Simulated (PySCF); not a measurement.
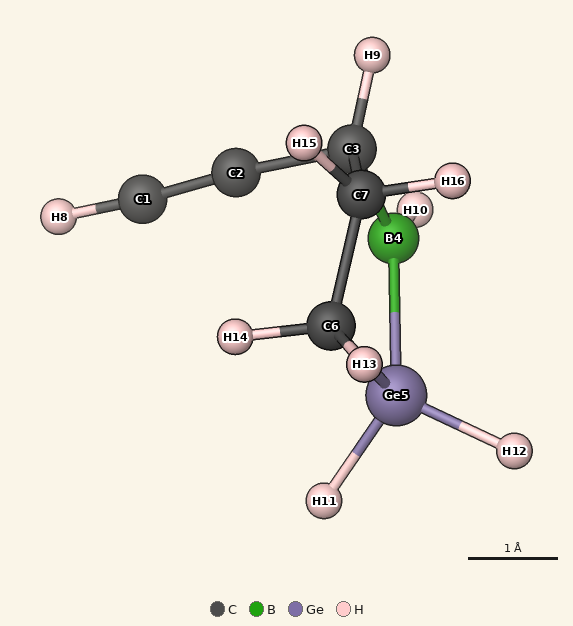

Figure 1. The structure as given in the input (ball-and-stick view, seen at a tilt; atoms are numbered from 1 in the order of the input). Sticks mark near contacts. Bond lengths as drawn: B–C 1.57 Å, B–Ge 2.01 Å, B–H 1.17 Å, C–C 1.20 to 1.54 Å, C–Ge 1.99 Å, C–H 1.05 to 1.09 Å and Ge–H 1.51 Å.

# Run report: C$_{5}$H$_{9}$BGe, excited-state calculation

The run: excited-state calculation of C$_{5}$H$_{9}$BGe. Method and program: TDDFT B3LYP/def2-SVPD, vertical, gas phase, core orbitals frozen in the response (PySCF 2.14.0).

The geometry comes from this level: GFN2-xTB.

### The input
```
{"job": {"kind": "uv", "xc": "B3LYP", "basis": "def2-SVPD", "nstates": 8, "ntriplets": 3}, "charge": 0, "multiplicity": 1}
C      2.554774     0.088346    -0.010820
C      1.534420    -0.486496    -0.291249
C      0.256033    -1.085753    -0.642695
B      0.111899     0.201828    -1.525363
Ge    -0.894017     1.495185    -0.359537
C     -0.873967     0.234661     1.182626
C     -0.686995    -1.152559     0.566773
H      3.473823     0.522881     0.253519
H      0.411792    -2.069515    -1.086981
H      0.539670     0.274141    -2.607399
H     -0.367147     2.841028     0.065671
H     -2.327194     1.815735    -0.708470
H     -1.763721     0.255287     1.809854
H     -0.021812     0.465118     1.825298
H     -0.305801    -1.861480     1.307994
H     -1.649356    -1.529465     0.209367
```

The first line tells a small driver script what to run in PySCF; the rest is the geometry in Å.

Hardware: 1 CPU thread, shared host.

Launched with:
```bash
OMP_NUM_THREADS=1 python <driver script> task.json out
```

### What the program printed
```
coarse grid: 60744 points
cycle   1  E = -2297.2727557935  dE =  2.299e-01  |g| = 5.701e-01  |ddm| = 1.027e+01
cycle   2  E = -2297.2344246110  dE =  3.833e-02  |g| = 6.996e-01  |ddm| = 2.255e+00
cycle   3  E = -2297.3309128499  dE = -9.649e-02  |g| = 1.340e-01  |ddm| = 1.046e+00
cycle   4  E = -2297.3344591025  dE = -3.546e-03  |g| = 6.764e-02  |ddm| = 2.760e-01
cycle   5  E = -2297.3355474144  dE = -1.088e-03  |g| = 1.841e-02  |ddm| = 1.058e-01
cycle   6  E = -2297.3356364438  dE = -8.903e-05  |g| = 4.408e-03  |ddm| = 3.903e-02
cycle   7  E = -2297.3356405974  dE = -4.154e-06  |g| = 5.106e-04  |ddm| = 1.065e-02
final grid: 128640 points
cycle   8  E = -2297.3356243913  dE = -1.268e-07  |g| = 5.058e-04  |ddm| = 1.509e-02
cycle   9  E = -2297.3356243832  dE =  8.104e-09  |g| = 5.580e-04  |ddm| = 2.380e-03
cycle  10  E = -2297.3356244574  dE = -7.421e-08  |g| = 5.734e-05  |ddm| = 1.090e-03
cycle  11  E = -2297.3356244582  dE = -8.531e-10  |g| = 9.091e-06  |ddm| = 1.793e-04
```

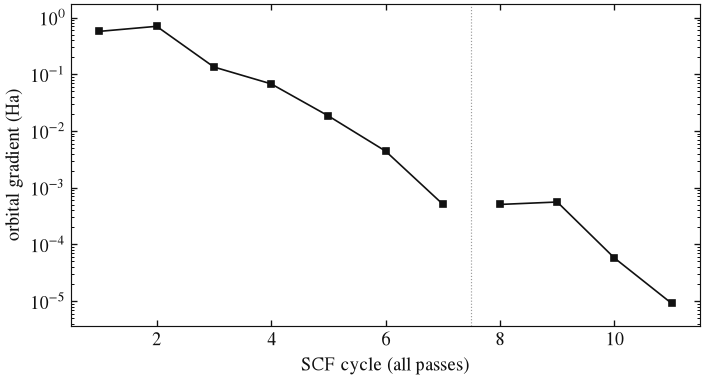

Figure 2. Convergence of the self-consistent field: orbital gradient against the SCF cycle. The dotted line marks the change from a coarse to the final integration grid. The first 7 cycles use a coarse grid, the final grid takes over at cycle 8, and the field converges after 11 cycles in all.

```
converged SCF energy = -2297.3356244582

Static polarisability (au): isotropic 98.952, principal 87.319 97.523 112.012

Singlet excitations
state   eV       nm        f      main configurations
  1   4.2362    292.7   0.00171   H->L 0.97
  2   5.1089    242.7   0.00248   H-3->L 0.66, H-2->L 0.26
  3   5.3160    233.2   0.02191   H-1->L 0.59, H-2->L 0.34
  4   5.4555    227.3   0.07851   H-2->L 0.35, H-3->L 0.29, H-1->L 0.25
  5   6.0585    204.6   0.01832   H-4->L 0.94
  6   6.2806    197.4   0.00339   H->L+1 0.54, H-5->L 0.33
  7   6.4262    192.9   0.03716   H-5->L 0.51, H->L+1 0.24, H-1->L+1 0.09
  8   6.7139    184.7   0.00550   H->L+2 0.63, H-1->L+1 0.16, H->L+1 0.13

Triplet excitations (Tamm-Dancoff, eV): 3.7381 4.2871 4.8131
```

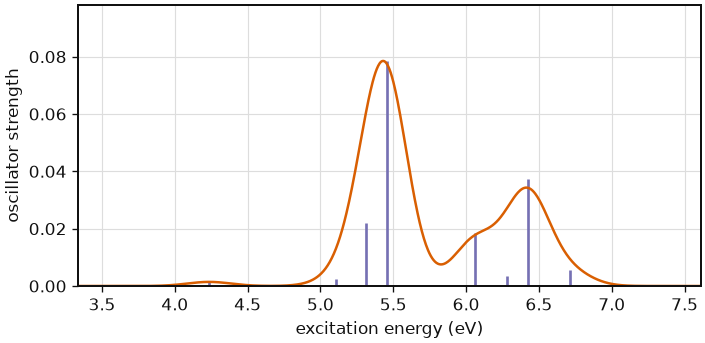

Figure 3. Computed excitations as sticks (degenerate states added up, dark ones marked on the axis), with a Gaussian envelope of 0.35 eV full width at half maximum, scaled to the tallest. Of the 8 states the lowest lies at 4.24 eV (f = 0.002); the strongest line is at 5.46 eV, or 227 nm (f = 0.079).

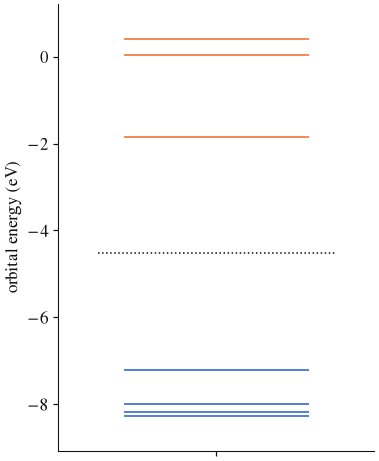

Figure 4. Orbital energies near the frontier; the dotted line parts filled from empty levels, and levels within 0.02 eV of each other stand side by side. Highest filled −7.21 eV, lowest empty −1.84 eV, 5.37 eV apart.

### Results in brief

```csv
quantity,value
outcome,converged
total energy,−2297.335624 hartree
HOMO,−7.21 eV
LUMO,−1.84 eV
dipole moment,1.58 D
mean polarisability,98.95 a.u.
lowest singlet excitation,4.24 eV
wall time,81 s
peak memory,0.9 GiB
```

### Remarks

Spin–orbit coupling is left out, which matters for the heavy atoms.
